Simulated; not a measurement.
## Run report: BH$_{3}$O$_{3}$, geometry relaxation

- system: BH$_{3}$O$_{3}$, SMILES OB(O)O
- method: HF/LANL2DZ, RHF

The geometry comes from this level: PBE0-D4/def2-TZVP. Figures and captions count atoms from 1; the log counts them from 0 in places.

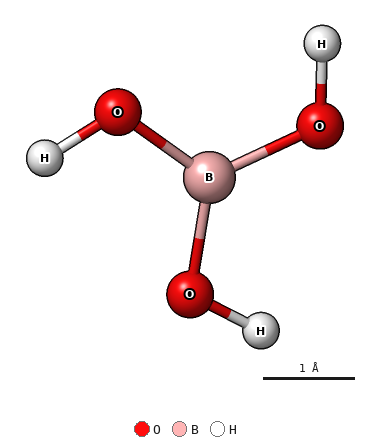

Fig. 1: The input geometry (ball-and-stick view, seen at a tilt). Bond lengths as drawn: B–O 1.37 Å and H–O 0.96 Å.

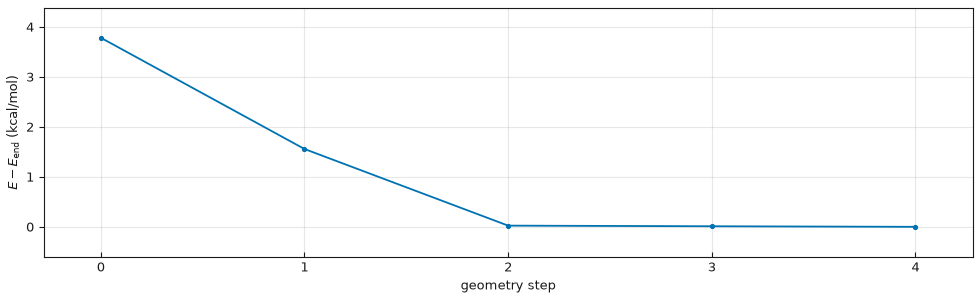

Fig. 2: Progress of the relaxation, step by step (the first geometry is step 0 here and step 1 in the log).

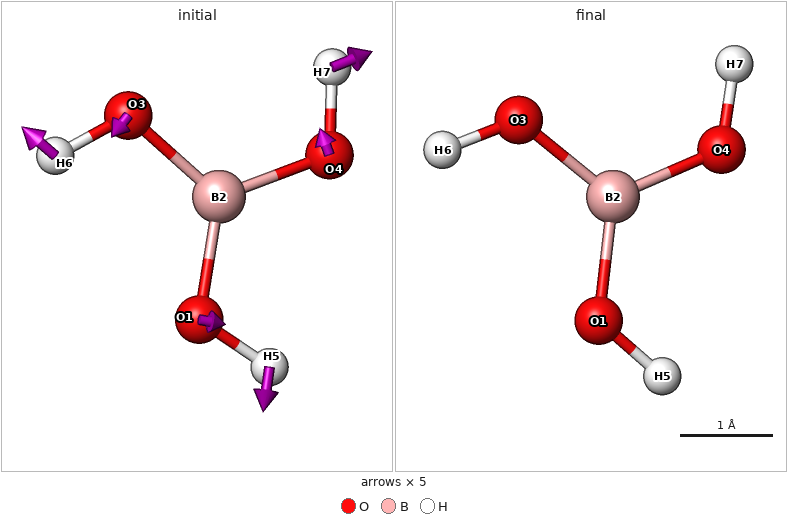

Fig. 3: Before (left) and after (right) the relaxation, at one scale (ball-and-stick view, seen at a tilt). The pink arrows give the displacements, magnified 5 times. After 4 geometry steps the energy has fallen by 3.78 kcal/mol. Largest force component: 1 eV/Å at the start, 0.0023 eV/Å at the end. The largest moves after the best rigid fit, 0.10 Å, are those of H5, H6 and H7. By element the largest moves are H 0.10 Å, O 0.06 Å. B stays in place. Among the contacts that change: O1–H5 0.960 → 0.948 Å. Among the angles that change: B2–O1–H5 112.2° → 122.0°. (Atoms are counted from 1 in the order of the input.)

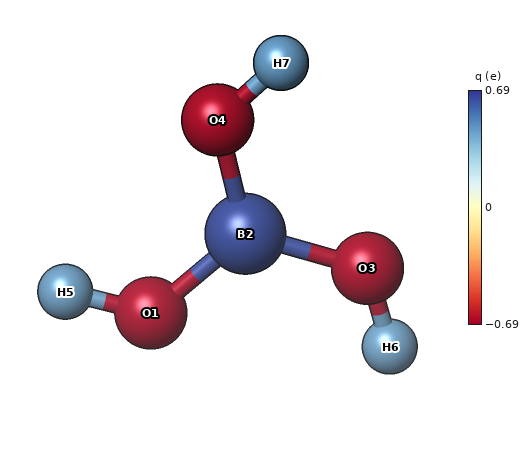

Fig. 4: Mulliken charges, as the colour of each atom (ball-and-stick view, seen at a tilt; atoms are numbered from 1 in the order of the input). By element: O −0.66, B +0.64 and H +0.44 e.

The input and output of the run follow.

**Input file**
```yaml
crystal:
  periodic: [false, false, false]
  atoms:
    - {symbol: O, position_ang: [-1.329950, -0.251650, 0.184550]}
    - {symbol: B, position_ang: [-0.000000, 0.000000, -0.000010]}
    - {symbol: O, position_ang: [0.430260, 1.279290, -0.210830]}
    - {symbol: O, position_ang: [0.899670, -1.027640, 0.026210]}
    - {symbol: H, position_ang: [-1.506600, -1.184610, 0.322580]}
    - {symbol: H, position_ang: [-0.292710, 1.910130, -0.207270]}
    - {symbol: H, position_ang: [1.799320, -0.725540, -0.115220]}
basis:
  gaussian:
    orbitals: LANL2DZ.json
total_charge: 0
hamiltonian:
  xc: hf
relax: {}
```

Launched with:
```bash
dft run job.yaml --threads 1 --pin off --max-ram 2610MiB --events-out events.jsonl --progress --plain --runs-dir runs
```

**Log**
```
The last accepted step is kept in runs//last_step.txt (removed where the run ends without a failure and the disk answers)
Functional definition: HF
  name "HF"
  exchange = exact_x
  correlation = 0
668 factors; integrals over basis functions are off by at most 7.0e-5 eV
mean field evaluation 1: about -6829.7887 eV, gradient 4.5e1 eV
mean field evaluation 2: about -6829.7927 eV, gradient 4.5e1 eV
mean field evaluation 4: about -6833.9311 eV, gradient 2.3e0 eV
mean field evaluation 8: about -6833.9479 eV, gradient 2.7e-4 eV
mean field -6833.94794291 eV, -251.1429546856 hartree, gradient 2.6e-5 eV, S^2 0.000000; 0 other end points of the search recorded, 0 dependent functions left out
the calculation of the forces begins
reference -6833.94794291 eV, -251.1429546856 hartree; 16, 16 occupied and 26, 26 virtual orbitals, 668 factors
relax step   1: F+E_penalty+E_count = -6833.94794291 eV  Δ(F+E_penalty+E_count) = +0.000e0 eV  max|allowed force component| = 1.012e0 eV/Å  Δτ_max = 0.0000 Å  (25 SCF iters, accepted)
these checks for a lower state are left out or cut short: starts, cluster_reference, orbital_swaps, neighbouring_geometries, increment
668 factors; integrals over basis functions are off by at most 7.0e-5 eV
mean field evaluation 16: about -6834.0444 eV, gradient 1.8e-4 eV
mean field -6834.04444578 eV, -251.1465011007 hartree, gradient 2.7e-5 eV, S^2 0.000000; 0 other end points of the search recorded, 0 dependent functions left out
the calculation of the forces begins
reference -6834.04444578 eV, -251.1465011007 hartree; 16, 16 occupied and 26, 26 virtual orbitals, 668 factors
relax step   2: F+E_penalty+E_count = -6834.04444578 eV  Δ(F+E_penalty+E_count) = -9.650e-2 eV  max|allowed force component| = 6.860e-1 eV/Å  Δτ_max = 0.0395 Å  (24 SCF iters, accepted)
these checks for a lower state are left out or cut short: starts, cluster_reference, orbital_swaps, neighbouring_geometries, increment
668 factors; integrals over basis functions are off by at most 7.0e-5 eV
mean field -6834.11093268 eV, -251.1489444492 hartree, gradient 1.5e-5 eV, S^2 0.000000; 0 other end points of the search recorded, 0 dependent functions left out
the calculation of the forces begins
reference -6834.11093268 eV, -251.1489444492 hartree; 16, 16 occupied and 26, 26 virtual orbitals, 668 factors
relax step   3: F+E_penalty+E_count = -6834.11093268 eV  Δ(F+E_penalty+E_count) = -6.649e-2 eV  max|allowed force component| = 1.502e-1 eV/Å  Δτ_max = 0.0569 Å  (22 SCF iters, accepted)
these checks for a lower state are left out or cut short: starts, cluster_reference, orbital_swaps, neighbouring_geometries, increment
668 factors; integrals over basis functions are off by at most 7.0e-5 eV
mean field evaluation 32: about -6834.1115 eV, gradient 1.6e-5 eV
mean field -6834.11147729 eV, -251.1489644633 hartree, gradient 1.6e-5 eV, S^2 0.000000; 0 other end points of the search recorded, 0 dependent functions left out
the calculation of the forces begins
reference -6834.11147729 eV, -251.1489644633 hartree; 16, 16 occupied and 26, 26 virtual orbitals, 668 factors
relax step   4: F+E_penalty+E_count = -6834.11147729 eV  Δ(F+E_penalty+E_count) = -5.446e-4 eV  max|allowed force component| = 1.380e-1 eV/Å  Δτ_max = 0.0051 Å  (24 SCF iters, accepted)
these checks for a lower state are left out or cut short: starts, cluster_reference, orbital_swaps, neighbouring_geometries, increment
668 factors; integrals over basis functions are off by at most 7.0e-5 eV
mean field -6834.11197055 eV, -251.1489825903 hartree, gradient 1.7e-5 eV, S^2 0.000000; 0 other end points of the search recorded, 0 dependent functions left out
the calculation of the forces begins
reference -6834.11197055 eV, -251.1489825903 hartree; 16, 16 occupied and 26, 26 virtual orbitals, 668 factors
relax step   5: F+E_penalty+E_count = -6834.11197055 eV  Δ(F+E_penalty+E_count) = -4.933e-4 eV  max|allowed force component| = 2.267e-3 eV/Å  Δτ_max = 0.0023 Å  (24 SCF iters, accepted)
668 factors; integrals over basis functions are off by at most 7.0e-5 eV
mean field -6834.11197055 eV, -251.1489825903 hartree, gradient 1.7e-5 eV, S^2 0.000000; 1 other end points of the search recorded, 0 dependent functions left out
the calculation of the forces begins
reference -6834.11197055 eV, -251.1489825903 hartree; 16, 16 occupied and 26, 26 virtual orbitals, 668 factors
Total energy: -6834.11197055 eV, -251.1489825903 hartree
Atom 0 at    -1.316653    -0.313746     0.190866 Å, force     0.002267     0.000314    -0.000350 eV/Å
Atom 1 at    -0.000005    -0.000006    -0.000024 Å, force     0.000024     0.000032     0.000239 eV/Å
Atom 2 at     0.369932     1.299599    -0.206446 Å, force    -0.000852    -0.002135     0.000318 eV/Å
Atom 3 at     0.946713    -0.985866     0.015551 Å, force    -0.001425     0.001807    -0.000114 eV/Å
Atom 4 at    -1.605136    -1.204838     0.336447 Å, force     0.000727     0.000732    -0.000208 eV/Å
Atom 5 at    -0.262210     2.005706    -0.222838 Å, force     0.000281    -0.001015     0.000063 eV/Å
Atom 6 at     1.867349    -0.800869    -0.113546 Å, force    -0.001022     0.000264     0.000052 eV/Å
Dipole moment:     0.000003     0.000004     0.000029 e Å
```

**Trajectory as extended XYZ (Å, eV, eV/Å), 5 frames, from step=1 to step=5**
```
7
Properties=species:S:1:pos:R:3:forces:R:3 step=1 energy=-6833.94794
O    -1.3299   -0.2516    0.1845    0.2630  -1.0120   0.0977
B     0.0000    0.0000    0.0000   -0.0002   0.0002  -0.0004
O     0.4303    1.2793   -0.2108   -1.0055   0.2909   0.0791
O     0.8997   -1.0276    0.0262    0.7423   0.7204  -0.1759
H    -1.5066   -1.1846    0.3226   -0.5854   0.4770   0.0070
H    -0.2927    1.9101   -0.2073    0.6988   0.2621  -0.1135
H     1.7993   -0.7255   -0.1152   -0.1129  -0.7386   0.1060
7
Properties=species:S:1:pos:R:3:forces:R:3 step=2 energy=-6834.04445
O    -1.3305   -0.2745    0.1875    0.4088  -0.5614   0.0237
B     0.0000    0.0000    0.0000    0.0000   0.0002   0.0005
O     0.4107    1.2915   -0.2101   -0.6860  -0.0660   0.0870
O     0.9198   -1.0170    0.0226    0.2772   0.6270  -0.1111
H    -1.5445   -1.1942    0.3281   -0.3599   0.2780   0.0063
H    -0.2826    1.9478   -0.2132    0.4165   0.1689  -0.0692
H     1.8270   -0.7536   -0.1149   -0.0565  -0.4467   0.0628
7
Properties=species:S:1:pos:R:3:forces:R:3 step=3 energy=-6834.11093
O    -1.3181   -0.3091    0.1904   -0.0002  -0.1502   0.0215
B     0.0000    0.0000    0.0003   -0.0008  -0.0009  -0.0069
O     0.3747    1.2985   -0.2069   -0.1298   0.0777   0.0076
O     0.9435   -0.9894    0.0163    0.1305   0.0732  -0.0217
H    -1.5998   -1.2049    0.3358    0.0009   0.1246  -0.0159
H    -0.2649    2.0012   -0.2220    0.1075  -0.0645  -0.0043
H     1.8647   -0.7962   -0.1139   -0.1080  -0.0598   0.0198
7
Properties=species:S:1:pos:R:3:forces:R:3 step=4 energy=-6834.11148
O    -1.3166   -0.3140    0.1910    0.0557   0.1240  -0.0313
B    -0.0002   -0.0002   -0.0014    0.0031   0.0034   0.0266
O     0.3697    1.2997   -0.2064    0.0797  -0.1141  -0.0040
O     0.9470   -0.9857    0.0156   -0.1380  -0.0131   0.0083
H    -1.6034   -1.2033    0.3364   -0.0486  -0.1281   0.0219
H    -0.2617    2.0035   -0.2222   -0.0873   0.1075  -0.0034
H     1.8652   -0.8001   -0.1130    0.1354   0.0204  -0.0180
7
Properties=species:S:1:pos:R:3:forces:R:3 step=5 energy=-6834.11197
O    -1.3167   -0.3137    0.1909    0.0023   0.0003  -0.0003
B     0.0000    0.0000    0.0000    0.0000   0.0000   0.0002
O     0.3699    1.2996   -0.2064   -0.0009  -0.0021   0.0003
O     0.9467   -0.9859    0.0156   -0.0014   0.0018  -0.0001
H    -1.6051   -1.2048    0.3364    0.0007   0.0007  -0.0002
H    -0.2622    2.0057   -0.2228    0.0003  -0.0010   0.0001
H     1.8673   -0.8009   -0.1135   -0.0010   0.0003   0.0001
```

**Summary**

- outcome: converged
- total energy: −251.148983 hartree
- basis functions: 42
- largest force: 0.002 eV/Å
- SCF solution under orbital rotations: stable
- dipole moment: 0.00 D
- hardware: 1 thread of AMD EPYC (Zen 5), 32 GiB of memory available, shared host
- wall time: 2 s
- peak memory: 0.11 GiB
